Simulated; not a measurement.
Geometry relaxation, with input and output: ZnH4O2

The run: geometry relaxation of ZnH4O2. Method and program: RKS PBE/def2-SVP.

The input holds or restrains some coordinates. It belongs to a series of runs on one base structure; here: pulled along the bonds that form and break, towards end B.

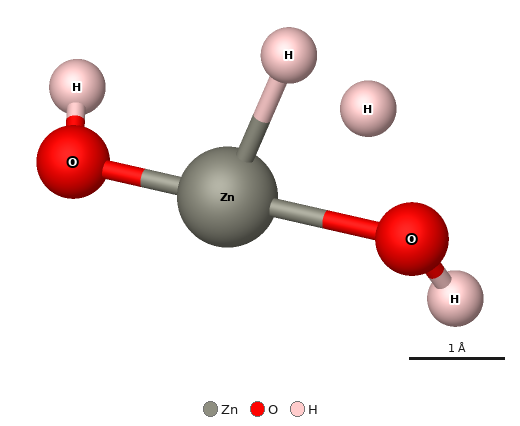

Figure 1. The input geometry (ball-and-stick view, seen at a tilt). Sticks mark near contacts. Bond lengths as drawn: H–O 1.01 Å, H–Zn 1.87 Å and O–Zn 1.79 to 2.14 Å.

**Input file**
```yaml
crystal:
  periodic: [false, false, false]
  atoms:
    - { symbol: Zn, position_ang: [0.0, 0.0, 0.0] }
    - { symbol: O, position_ang: [0.0, 0.0, 2.14] }
    - { symbol: H, position_ang: [-0.9095, -0.2814, 2.4771] }
    - { symbol: O, position_ang: [0.0, 0.0, -1.79] }
    - { symbol: H, position_ang: [0.2547, -0.9174, -2.1271] }
    - { symbol: H, position_ang: [1.71, -0.4746, 0.5897] }
    - { symbol: H, position_ang: [1.3229, -0.3672, 1.5381] }
basis:
  gaussian: { orbitals: def2-SVP }
hamiltonian:
  xc: pbe
relax:
  f_tol: 0.15
  max_steps: 25
  restrain:
    - { distance: [0, 5], at: 1.57, k: 30.0 }
    - { distance: [6, 1], at: 1.01, k: 30.0 }
    - { distance: [0, 1], at: 2.99, k: 30.0 }
    - { distance: [6, 5], at: 1.86, k: 30.0 }
```

Launch command:
```bash
dft run input.yaml --threads 2 --pin off --max-ram 3072MiB --backend cpu --events-out ev --progress --plain --runs-dir out
```

**What the program printed**
```
The last accepted step is kept in [file] (removed where the run ends without a failure and the disk answers)
Engine: dft, aarch64-unknown-linux-gnu
Functional definition: PBE
  parameter kappa = 0.804
  parameter beta = 0.06672455060314922
  exchange = pbe_x(kappa = kappa, mu = beta*pi^2/3)
  correlation = pbe_c(beta = beta)
876 factors; their error is unknown
mean field evaluation 1: about -52540.0137 eV, gradient 9.3e1 eV
mean field evaluation 2: about -52377.8165 eV, gradient 2.5e2 eV
mean field evaluation 4: about -52553.3170 eV, gradient 3.5e1 eV
mean field evaluation 8: about -52555.2205 eV, gradient 1.4e-1 eV
mean field evaluation 16: about -52555.1857 eV, gradient 1.9e-4 eV
mean field -52555.18573222 eV, -1931.3674524746 hartree, gradient 2.7e-5 eV, S^2 0.000000; 0 other end points of the search recorded, 0 dependent functions left out
the calculation of the forces begins
reference -52555.18577732 eV, -1931.3674541322 hartree; 25, 25 occupied and 54, 54 virtual orbitals, 876 factors
relax step   1: F+E_penalty+E_count = -52555.18573222 eV  Δ(F+E_penalty+E_count) = +0.000e0 eV  max|allowed force component| = 2.230e0 eV/Å  E_restraint = 26.10985026 eV  max|allowed force component, restraints' pulls added| = 2.680e1 eV/Å  Δτ_max = 0.0000 Å  (26 SCF iters, accepted)
  distance Zn 0 - H 5 = 1.8701 Å
  distance H 6 - O 1 = 1.4991 Å
  distance Zn 0 - O 1 = 2.1400 Å
  distance H 6 - H 5 = 1.0300 Å
these checks for a lower state are left out or cut short: starts, cluster_reference, orbital_swaps, neighbouring_geometries, increment
876 factors; their error is unknown
mean field -52554.28722340 eV, -1931.3344328846 hartree, gradient 1.3e-5 eV, S^2 0.000000; 0 other end points of the search recorded, 0 dependent functions left out
[... from here on the field's lines of each further geometry are left out, up to the last ...]
relax step   2: F+E_penalty+E_count = -52554.28722340 eV  Δ(F+E_penalty+E_count) = +8.985e-1 eV  max|allowed force component| = 3.593e0 eV/Å  E_restraint = 12.18704070 eV  max|allowed force component, restraints' pulls added| = 1.770e1 eV/Å  Δτ_max = 0.1950 Å  (37 SCF iters, accepted)
relax step   3: F+E_penalty+E_count = -52554.38157293 eV  Δ(F+E_penalty+E_count) = -9.435e-2 eV  max|allowed force component| = 4.324e0 eV/Å  E_restraint = 3.98896376 eV  max|allowed force component, restraints' pulls added| = 9.819e0 eV/Å  Δτ_max = 0.1948 Å  (35 SCF iters, accepted)
relax step   4: F+E_penalty+E_count = -52555.26177775 eV  Δ(F+E_penalty+E_count) = -8.802e-1 eV  max|allowed force component| = 2.797e0 eV/Å  E_restraint = 0.49226142 eV  max|allowed force component, restraints' pulls added| = 5.440e0 eV/Å  Δτ_max = 0.1947 Å  (32 SCF iters, accepted)
relax step   5: F+E_penalty+E_count = -52556.00804223 eV  Δ(F+E_penalty+E_count) = -7.463e-1 eV  max|allowed force component| = 1.076e0 eV/Å  E_restraint = 0.02141143 eV  max|allowed force component, restraints' pulls added| = 1.180e0 eV/Å  Δτ_max = 0.1945 Å  (32 SCF iters, accepted)
relax step   6: F+E_penalty+E_count = -52556.34362285 eV  Δ(F+E_penalty+E_count) = -3.356e-1 eV  max|allowed force component| = 1.058e0 eV/Å  E_restraint = 0.01730003 eV  max|allowed force component, restraints' pulls added| = 1.058e0 eV/Å  Δτ_max = 0.1998 Å  (31 SCF iters, accepted)
relax step   7: F+E_penalty+E_count = -52556.29613769 eV  Δ(F+E_penalty+E_count) = +4.749e-2 eV  max|allowed force component| = 3.695e0 eV/Å  E_restraint = 0.03370713 eV  max|allowed force component, restraints' pulls added| = 4.262e0 eV/Å  Δτ_max = 0.1948 Å  (29 SCF iters, rejected (line search))
relax step   8: F+E_penalty+E_count = -52556.46193089 eV  Δ(F+E_penalty+E_count) = -1.183e-1 eV  max|allowed force component| = 7.577e-1 eV/Å  E_restraint = 0.01040027 eV  max|allowed force component, restraints' pulls added| = 7.577e-1 eV/Å  Δτ_max = 0.0974 Å  (27 SCF iters, accepted)
relax step   9: F+E_penalty+E_count = -52556.55497484 eV  Δ(F+E_penalty+E_count) = -9.304e-2 eV  max|allowed force component| = 5.442e-1 eV/Å  E_restraint = 0.00789857 eV  max|allowed force component, restraints' pulls added| = 4.893e-1 eV/Å  Δτ_max = 0.0996 Å  (27 SCF iters, accepted)
relax step  10: F+E_penalty+E_count = -52556.63151803 eV  Δ(F+E_penalty+E_count) = -7.654e-2 eV  max|allowed force component| = 5.056e-1 eV/Å  E_restraint = 0.00763401 eV  max|allowed force component, restraints' pulls added| = 1.464e-1 eV/Å  Δτ_max = 0.1433 Å  (31 SCF iters, accepted)
relax step  11: F+E_penalty+E_count = -52556.51857032 eV  Δ(F+E_penalty+E_count) = +1.129e-1 eV  max|allowed force component| = 2.315e0 eV/Å  E_restraint = 0.00869406 eV  max|allowed force component, restraints' pulls added| = 2.303e0 eV/Å  Δτ_max = 0.1940 Å  (29 SCF iters, rejected (line search))
relax step  12: F+E_penalty+E_count = -52556.63413535 eV  Δ(F+E_penalty+E_count) = -2.617e-3 eV  max|allowed force component| = 7.754e-1 eV/Å  E_restraint = 0.00764539 eV  max|allowed force component, restraints' pulls added| = 5.352e-1 eV/Å  Δτ_max = 0.0947 Å  (29 SCF iters, accepted)
the calculation of the forces begins
reference -52556.64406615 eV, -1931.4210452581 hartree; 25, 25 occupied and 54, 54 virtual orbitals, 876 factors
relax step  13: F+E_penalty+E_count = -52556.64402041 eV  Δ(F+E_penalty+E_count) = -9.885e-3 eV  max|allowed force component| = 5.616e-1 eV/Å  E_restraint = 0.00736540 eV  max|allowed force component, restraints' pulls added| = 1.325e-1 eV/Å  Δτ_max = 0.1000 Å  (27 SCF iters, accepted)
```

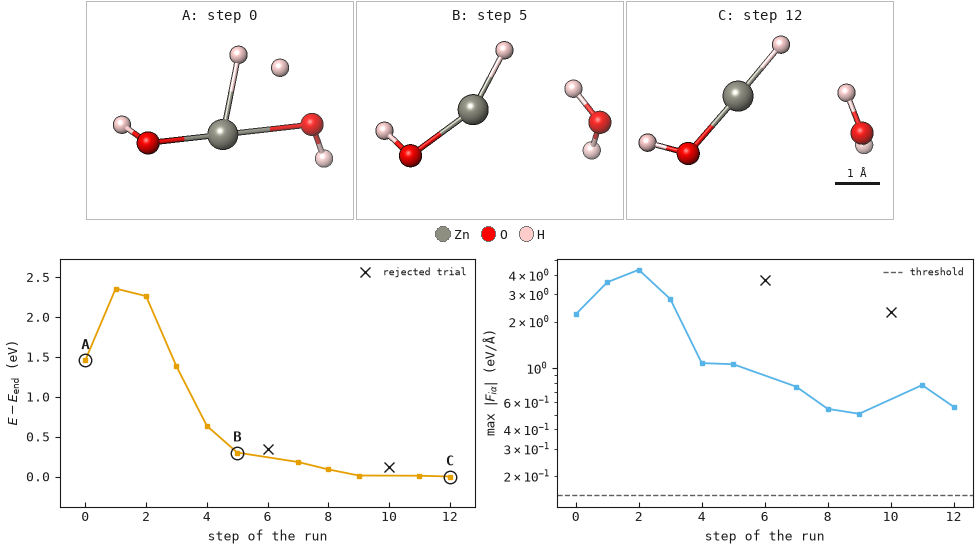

Figure 2. Frames of the restrained relaxation (ball-and-stick view, seen at a tilt) above the curves, on which the letters mark them (the first geometry is step 0 here and step 1 in the log).

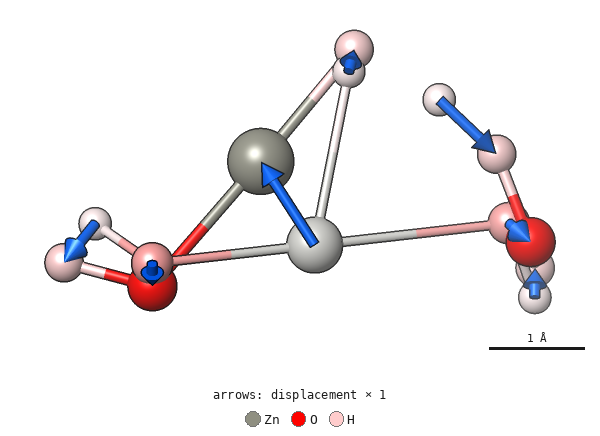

Figure 3. Start (faint) and end (solid) with the displacements as blue arrows, at true length (ball-and-stick view, seen at a tilt). The two geometries are laid on each other by the best rigid fit. The atom that moves furthest after the best rigid fit is Zn1 (1.05 Å). Largest moves by element: Zn 1.05 Å, H 0.83 Å, O 0.38 Å. Distances before and after: Zn1–O2 2.140 → 2.979 Å, O2–H7 1.499 → 0.994 Å, Zn1–H6 1.870 → 1.561 Å, O2–H3 1.010 → 0.975 Å. New bonds form: O2–H7 (1.50 → 0.99 Å). Bonds break: Zn1–O2 (2.14 → 2.98 Å). Among the angles that change: O4–Zn1–H6 108.4° → 178.4°, Zn1–O4–H5 109.5° → 113.2°. The energy falls by 1.458 eV in 12 geometry steps. The largest force component goes from 2.2 to 0.56 eV/Å. The line search rejected the trial steps at points 6, 10 (counted from 0) and went back. (Atoms are counted from 1 in the order of the input.)

```
  distance Zn 0 - H 5 = 1.5609 Å
  distance H 6 - O 1 = 0.9936 Å
  distance Zn 0 - O 1 = 2.9790 Å
  distance H 6 - H 5 = 1.8641 Å
876 factors; their error is unknown
mean field -52556.64402041 eV, -1931.4210435771 hartree, gradient 1.9e-5 eV, S^2 0.000000; 1 other end points of the search recorded, 0 dependent functions left out
the calculation of the forces begins
reference -52556.64406615 eV, -1931.4210452581 hartree; 25, 25 occupied and 54, 54 virtual orbitals, 876 factors
Total energy: -52556.64406615 eV, -1931.4210452581 hartree
Atom 0 at     0.850852    -0.372268    -0.438973 Å, force     0.207938     0.045961     0.561625 eV/Å
Atom 1 at    -0.157970     0.247254     2.294667 Å, force     0.555975    -0.145699    -0.444403 eV/Å
Atom 2 at    -0.585249    -0.587347     2.561084 Å, force    -0.023667    -0.062602     0.021966 eV/Å
Atom 3 at    -0.332449    -0.141473    -1.744660 Å, force    -0.132523     0.009714    -0.077052 eV/Å
Atom 4 at    -0.073787    -0.575695    -2.577465 Å, force     0.022320    -0.001412    -0.001369 eV/Å
Atom 5 at     1.920245    -0.556237     0.683004 Å, force    -0.137584    -0.024719    -0.275802 eV/Å
Atom 6 at     0.756459    -0.054833     2.050143 Å, force    -0.492459     0.178757     0.215036 eV/Å
Dipole moment:     0.321350    -0.508683    -0.046583 e Å
```

**Trajectory as extended XYZ (Å, eV, eV/Å), 13 frames, from step=1 to step=13**
```
7
Properties=species:S:1:pos:R:3:forces:R:3 step=1 energy=-52555.18573
Zn    0.0000    0.0000    0.0000    0.2271  -0.0925   2.2298
O     0.0000    0.0000    2.1400   -1.6416   0.2467  -1.9614
H    -0.9095   -0.2814    2.4771    1.4074   0.0936  -0.0854
O     0.0000    0.0000   -1.7900    0.0380  -1.1596  -0.7795
H     0.2547   -0.9174   -2.1271   -0.3464   1.3041   0.5499
H     1.7100   -0.4746    0.5897    0.0523   0.1868   2.0621
H     1.3229   -0.3672    1.5381    0.2632  -0.5792  -2.0155
7
Properties=species:S:1:pos:R:3:forces:R:3 step=2 energy=-52554.28722
Zn    0.0643   -0.0163   -0.0992    1.2592  -0.1409   3.5935
O     0.0552   -0.0165    2.2610   -0.2473   0.8688  -2.1144
H    -0.8970   -0.2812    2.4792    1.8095  -0.5349  -0.0384
O    -0.0014   -0.0043   -1.8240   -0.5289  -0.5401  -2.2832
H     0.2537   -0.9133   -2.1280   -0.1606   0.6779   0.1260
H     1.7044   -0.4709    0.4530   -0.2167   0.1552   1.4611
H     1.1989   -0.3382    1.6857   -1.9152  -0.4861  -0.7445
7
Properties=species:S:1:pos:R:3:forces:R:3 step=3 energy=-52554.38157
Zn    0.1437   -0.0306   -0.1977    2.0439  -0.2217   4.3244
O     0.1077   -0.0130    2.3794    0.6413   0.8985  -1.1451
H    -0.8678   -0.2942    2.4802    2.4278  -0.6675  -0.5671
O    -0.0154   -0.0067   -1.8702   -1.1913   0.0339  -3.7426
H     0.2529   -0.9103   -2.1336   -0.0342   0.1231  -0.2649
H     1.6936   -0.4657    0.3454   -0.3696   0.0865   0.6887
H     1.0633   -0.3201    1.8244   -3.5179  -0.2528   0.7065
7
Properties=species:S:1:pos:R:3:forces:R:3 step=4 energy=-52555.26178
Zn    0.2503   -0.0426   -0.2814    1.8439  -0.1174   2.7974
O     0.1481    0.0009    2.5305   -0.3241   0.9072   0.1662
H    -0.8009   -0.3122    2.4623    1.8382  -0.4330  -0.5665
O    -0.0600   -0.0070   -1.9561   -1.3120   0.0769  -2.7520
H     0.2497   -0.9121   -2.1639   -0.0764   0.0153  -0.4734
H     1.6820   -0.4604    0.2940   -0.2329   0.0312   0.6452
H     0.9089   -0.3072    1.9424   -1.7367  -0.4802   0.1831
7
Properties=species:S:1:pos:R:3:forces:R:3 step=5 energy=-52556.00804
Zn    0.4291   -0.0360   -0.3578    1.0760  -0.1647   0.3379
O     0.1251    0.0603    2.6123   -0.1333   0.7139   0.0722
H    -0.7515   -0.3499    2.4651    0.6157  -0.3558  -0.2342
O    -0.2002   -0.0288   -2.0316   -0.3887  -0.2622  -0.2077
H     0.2175   -0.8925   -2.2691   -0.3016   0.2995  -0.3580
H     1.7417   -0.4763    0.3860   -0.2907   0.1346   0.3958
H     0.8164   -0.3173    2.0229   -0.5774  -0.3653  -0.0059
7
Properties=species:S:1:pos:R:3:forces:R:3 step=6 energy=-52556.34362
Zn    0.6126   -0.0842   -0.4203    0.6762  -0.1338   0.4412
O     0.0596    0.1670    2.5191   -0.6400  -0.4198  -0.4862
H    -0.7410   -0.4291    2.4769    1.0583   0.4085   0.0174
O    -0.3023   -0.0358   -1.9685    0.0831  -0.2988   0.1317
H     0.1373   -0.8423   -2.3323   -0.3917   0.2696  -0.3544
H     1.8245   -0.4936    0.4939   -0.3109   0.1550   0.0061
H     0.7874   -0.3225    2.0590   -0.4750   0.0192   0.2441
7
Properties=species:S:1:pos:R:3:forces:R:3 step=7 energy=-52556.29614 accepted=F
Zn    0.7605   -0.1563   -0.5040    0.0669  -0.0746   0.5500
O    -0.0166    0.2785    2.3787   -0.2643  -3.6952  -0.1211
H    -0.6935   -0.5077    2.5681    1.5030   2.2376  -0.4095
O    -0.3593   -0.0401   -1.9388    0.9039  -0.8196   0.0579
H     0.0596   -0.7822   -2.4656   -0.6442   0.7325   0.1341
H     1.8351   -0.4980    0.6152   -0.2393   0.1054  -0.4992
H     0.7922   -0.3348    2.1743   -1.3259   1.5138   0.2880
7
Properties=species:S:1:pos:R:3:forces:R:3 step=8 energy=-52556.46193
Zn    0.6972   -0.1079   -0.4319    0.5062  -0.1558   0.4125
O     0.0266    0.1830    2.4723   -0.3164  -0.4352  -0.4899
H    -0.7379   -0.4495    2.4552    0.7577   0.3228   0.0196
O    -0.3066   -0.0351   -1.9225    0.1073  -0.2599   0.1066
H     0.0488   -0.8366   -2.3724   -0.3047   0.2702  -0.1818
H     1.8651   -0.4738    0.5490   -0.2516   0.1298  -0.1123
H     0.7849   -0.3206    2.0782   -0.4986   0.1281   0.2454
7
Properties=species:S:1:pos:R:3:forces:R:3 step=9 energy=-52556.55497
Zn    0.7784   -0.1654   -0.4356    0.2999  -0.1207   0.4331
O    -0.0301    0.2068    2.4168    0.0306  -0.3916  -0.4898
H    -0.7159   -0.5021    2.4248    0.4893   0.2461   0.0116
O    -0.3180   -0.0375   -1.8521    0.1613  -0.2953  -0.0124
H    -0.0281   -0.7971   -2.4085   -0.2526   0.3148  -0.0073
H     1.9035   -0.4977    0.5984   -0.1843   0.1001  -0.1827
H     0.7882   -0.2476    2.0839   -0.5442   0.1466   0.2474
7
Properties=species:S:1:pos:R:3:forces:R:3 step=10 energy=-52556.63152
Zn    0.8692   -0.2682   -0.4398    0.0332  -0.0313   0.3847
O    -0.1153    0.2347    2.3255    0.4587  -0.2871  -0.4523
H    -0.6547   -0.5679    2.4716    0.0763   0.0569   0.0022
O    -0.3080   -0.0563   -1.7757    0.1239  -0.1371   0.0143
H    -0.1195   -0.7117   -2.4785   -0.0628   0.1454   0.0718
H     1.9413   -0.5274    0.6641   -0.1237   0.0373  -0.2585
H     0.7651   -0.1438    2.0606   -0.5056   0.2159   0.2378
7
Properties=species:S:1:pos:R:3:forces:R:3 step=11 energy=-52556.51857 accepted=F
Zn    0.8980   -0.3971   -0.4555   -0.1362   0.0909   0.4468
O    -0.2131    0.2592    2.2340    0.6994  -2.3153   0.3417
H    -0.5399   -0.6451    2.6076    0.6031   1.9033  -0.7949
O    -0.3268   -0.1047   -1.7322    0.4540  -0.8141  -1.3421
H    -0.1130   -0.5747   -2.6053   -0.2921   0.7684   1.4657
H     1.9139   -0.6017    0.7157   -0.0764  -0.0190  -0.3529
H     0.7591    0.0235    2.0635   -1.2518   0.3858   0.2357
7
Properties=species:S:1:pos:R:3:forces:R:3 step=12 energy=-52556.63414
Zn    0.8849   -0.3176   -0.4506   -0.0296   0.0219   0.4254
O    -0.1494    0.2442    2.2832    0.2839  -0.7754  -0.2419
H    -0.6165   -0.5836    2.5568    0.2404   0.5019  -0.1633
O    -0.3155   -0.0797   -1.7586    0.1787  -0.2864  -0.2472
H    -0.1121   -0.6554   -2.5308   -0.0922   0.2732   0.3158
H     1.9360   -0.5415    0.6810   -0.1001   0.0050  -0.2927
H     0.7506   -0.1070    2.0468   -0.4811   0.2598   0.2039
7
Properties=species:S:1:pos:R:3:forces:R:3 step=13 energy=-52556.64402
Zn    0.8509   -0.3723   -0.4390    0.2079   0.0460   0.5616
O    -0.1580    0.2473    2.2947    0.5560  -0.1457  -0.4444
H    -0.5852   -0.5873    2.5611   -0.0237  -0.0626   0.0220
O    -0.3324   -0.1415   -1.7447   -0.1325   0.0097  -0.0771
H    -0.0738   -0.5757   -2.5775    0.0223  -0.0014  -0.0014
H     1.9202   -0.5562    0.6830   -0.1376  -0.0247  -0.2758
H     0.7565   -0.0548    2.0501   -0.4925   0.1788   0.2150
```

**Results in brief**

| quantity | value |
| --- | --- |
| outcome | converged under the restraints of the input |
| total energy | −52556.6441 eV |
| mean-field energy | −52556.6441 eV |
| largest force (length of the vector) at the end, held atoms and coordinates included | 0.727 eV/Å |
| hardware | 2 threads of Arm Neoverse V1, 24 GiB of memory available, shared host |
| wall time | 15 s (CPU time 29 s) |
| peak memory | 0.14 GiB |
